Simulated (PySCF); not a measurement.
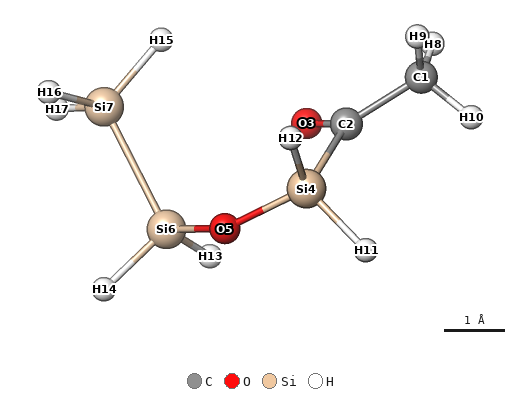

**Figure 1.** The input geometry (ball-and-stick view, seen at a tilt; atoms are numbered from 1 in the order of the input). Bond lengths as drawn: C–C 1.50 Å, C–H 1.10 Å, C–O 1.22 Å, C–Si 1.94 Å, H–Si 1.49 to 1.50 Å, O–Si 1.64 to 1.68 Å and Si–Si 2.35 Å.

**Excited-state calculation of C2H10O2Si3**

- system: C2H10O2Si3, SMILES CC(=O)[SiH2]O[SiH2][SiH3]
- method: TDDFT wB97X-D/def2-SVPD, vertical, gas phase, core orbitals frozen in the response (PySCF 2.14.0)

The geometry comes from this level: PBE0-D3(BJ)/def2-SVP. It belongs to a series of runs on one base structure; here: H on Si replaced by COCH3.

The input
```
{"job": {"kind": "uv", "xc": "wB97X-D", "basis": "def2-SVPD", "ip": true}, "charge": 0, "multiplicity": 1}
C     -2.812258    -0.456425     0.769959
C     -1.450825    -0.312194     0.154537
O     -0.610194    -1.186018     0.235704
Si    -0.916222     1.276958    -0.813688
O      0.625580     0.988178    -1.307926
Si     1.840000    -0.165650    -1.209249
Si     2.655023    -0.360302     0.982745
H     -2.897400    -1.421697     1.288533
H     -2.993750     0.369753     1.477200
H     -3.585951    -0.379676    -0.011948
H     -1.826340     1.500551    -1.975530
H     -0.982014     2.461304     0.093746
H      1.404911    -1.472675    -1.782303
H      2.950262     0.354393    -2.067174
H      1.579221    -0.649263     1.977152
H      3.326865     0.919537     1.376241
H      3.676406    -1.454098     1.040304
```

The first line tells a small driver script what to run in PySCF; the rest is the geometry in Å.

Run on 1 CPU thread, shared host.

Launched with:
```bash
OMP_NUM_THREADS=1 python <driver script> task.json out
```

Log
```
coarse grid: 15416 points
cycle   1  E = -1100.3130582469  dE =  4.582e-01  |g| = 1.038e+00  |ddm| = 5.161e+00
cycle   2  E = -1100.0381292435  dE =  2.749e-01  |g| = 1.629e+00  |ddm| = 2.526e+00
cycle   3  E = -1100.5359842033  dE = -4.979e-01  |g| = 9.980e-02  |ddm| = 1.432e+00
cycle   4  E = -1100.5372856207  dE = -1.301e-03  |g| = 8.395e-02  |ddm| = 1.949e-01
cycle   5  E = -1100.5385905330  dE = -1.305e-03  |g| = 1.235e-02  |ddm| = 1.126e-01
cycle   6  E = -1100.5386387541  dE = -4.822e-05  |g| = 4.058e-03  |ddm| = 3.553e-02
cycle   7  E = -1100.5386448860  dE = -6.132e-06  |g| = 1.027e-03  |ddm| = 1.246e-02
final grid: 134336 points
cycle   8  E = -1100.6961466386  dE = -7.864e-05  |g| = 3.528e-03  |ddm| = 1.359e-01
cycle   9  E = -1100.6961489383  dE = -2.300e-06  |g| = 2.545e-03  |ddm| = 1.943e-02
cycle  10  E = -1100.6961501429  dE = -1.205e-06  |g| = 1.079e-03  |ddm| = 3.555e-03
cycle  11  E = -1100.6961503551  dE = -2.122e-07  |g| = 3.704e-04  |ddm| = 1.843e-03
cycle  12  E = -1100.6961503947  dE = -3.960e-08  |g| = 7.236e-05  |ddm| = 7.701e-04
cycle  13  E = -1100.6961503971  dE = -2.335e-09  |g| = 3.266e-05  |ddm| = 2.251e-04
cycle  14  E = -1100.6961503974  dE = -3.488e-10  |g| = 1.488e-05  |ddm| = 6.005e-05
```

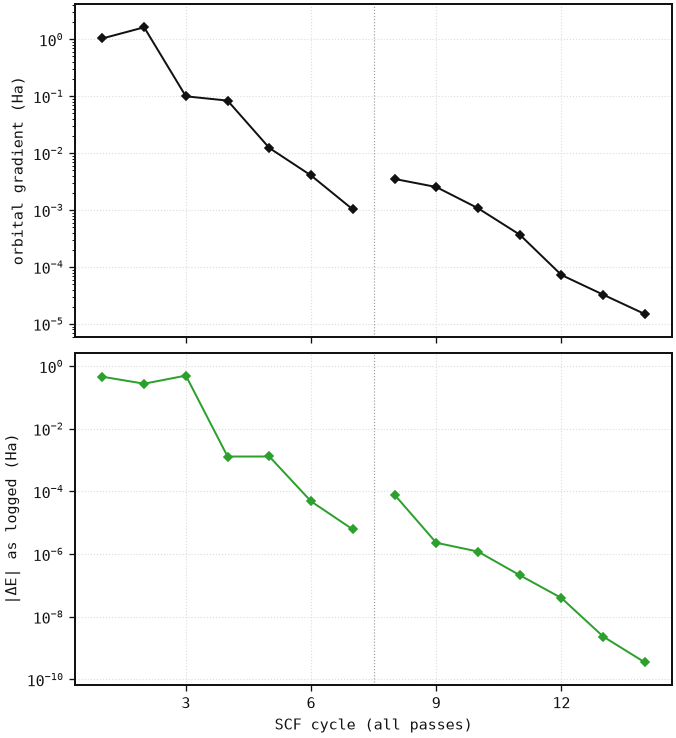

**Figure 2.** Convergence of the self-consistent field: orbital gradient and size of the energy change against the SCF cycle. The dotted line marks the change from a coarse to the final integration grid. The first 7 cycles use a coarse grid, the final grid takes over at cycle 8, and the field converges after 14 cycles in all.

```
converged SCF energy = -1100.6961503974

Static polarisability (au): isotropic 113.133, principal 100.225 112.553 126.619

Singlet excitations
state   eV       nm        f      main configurations
  1   3.6070    343.7   0.00104   H->L 0.88
  2   6.1148    202.8   0.00606   H->L+1 0.83
  3   6.1738    200.8   0.01015   H-1->L 0.82
  4   6.4623    191.9   0.01160   H-1->L+1 0.80
  5   6.9033    179.6   0.00454   H->L+2 0.85
  6   7.0993    174.6   0.00507   H-2->L 0.59, H-6->L 0.30
  7   7.2837    170.2   0.02048   H-2->L+1 0.24, H->L+3 0.23, H->L+4 0.15
  8   7.4000    167.5   0.03486   H->L+5 0.21, H-2->L+1 0.19, H-1->L+5 0.18
  9   7.5406    164.4   0.01175   H-6->L 0.32, H-3->L 0.23, H-5->L 0.15
 10   7.6430    162.2   0.11089   H-1->L+2 0.19, H-1->L+5 0.15, H-1->L+4 0.14

Triplet excitations (Tamm-Dancoff, eV): 2.9884 5.6818 5.7965 6.0505
Vertical ionisation energy (delta-SCF) = 9.1121 eV
```

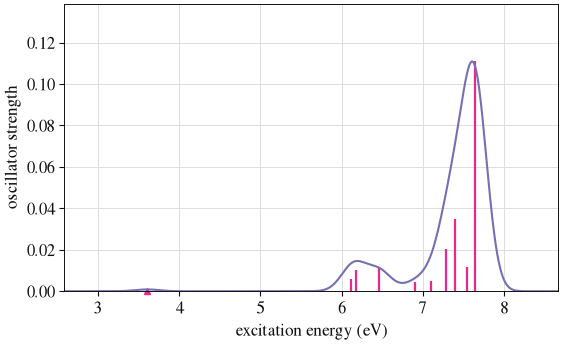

**Figure 3.** Computed excitations as sticks (degenerate states added up, dark ones marked on the axis), with a Gaussian envelope of 0.35 eV full width at half maximum, scaled to the tallest. Of the 10 states the lowest lies at 3.61 eV (f = 0.001); the strongest line is at 7.64 eV, or 162 nm (f = 0.111).

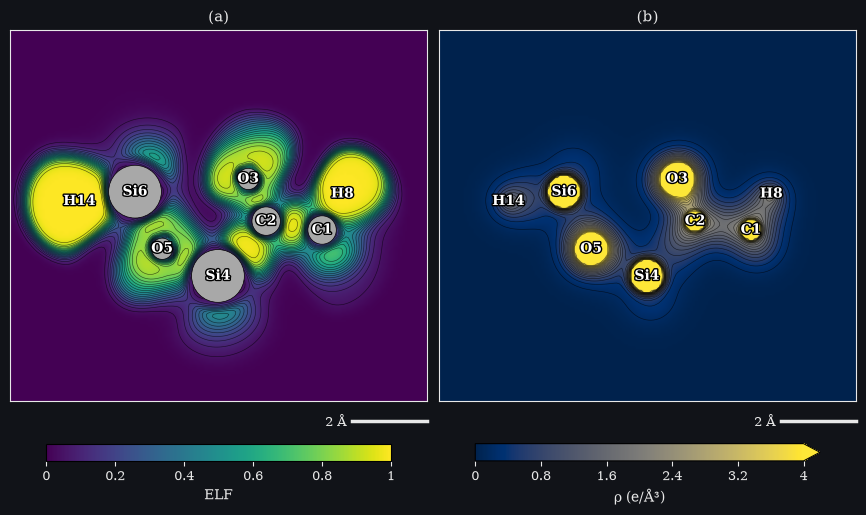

**Figure 4.** (a) electron localisation function; (b) total electron density on the plane of atoms O3, C2 and Si4. Grey discs, where drawn, cover atomic cores. Atoms in the plane: C, O, Si and H. C–C (1.50 Å): ρ is about 1.8 e/Å³ halfway; the ELF peaks at about 0.95 between the atoms (a covalent bond).

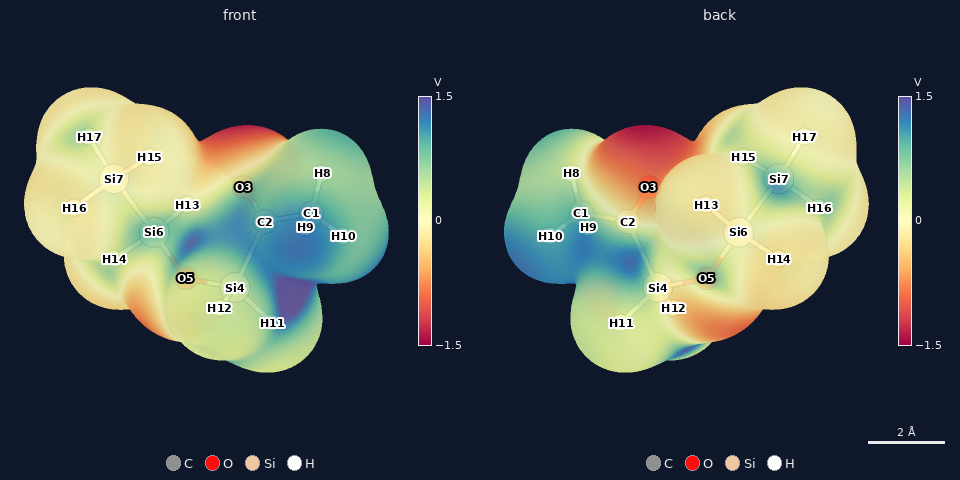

**Figure 5.** The molecular electrostatic potential painted on the density surface at 0.002 e/bohr³, seen at a tilt and from behind; the colour scale runs from red (negative) to blue (positive).

Results in brief

- outcome: converged
- total energy: −1100.696150 hartree
- HOMO: −9.01 eV
- LUMO: 0.36 eV
- dipole moment: 3.07 D
- mean polarisability: 113.13 a.u.
- vertical ionisation energy: 9.11 eV
- lowest singlet excitation: 3.61 eV
- wall time: 3.4 min
- peak memory: 1.3 GiB

Hardware: one thread of Arm Neoverse V2. The machine was shared with other jobs.
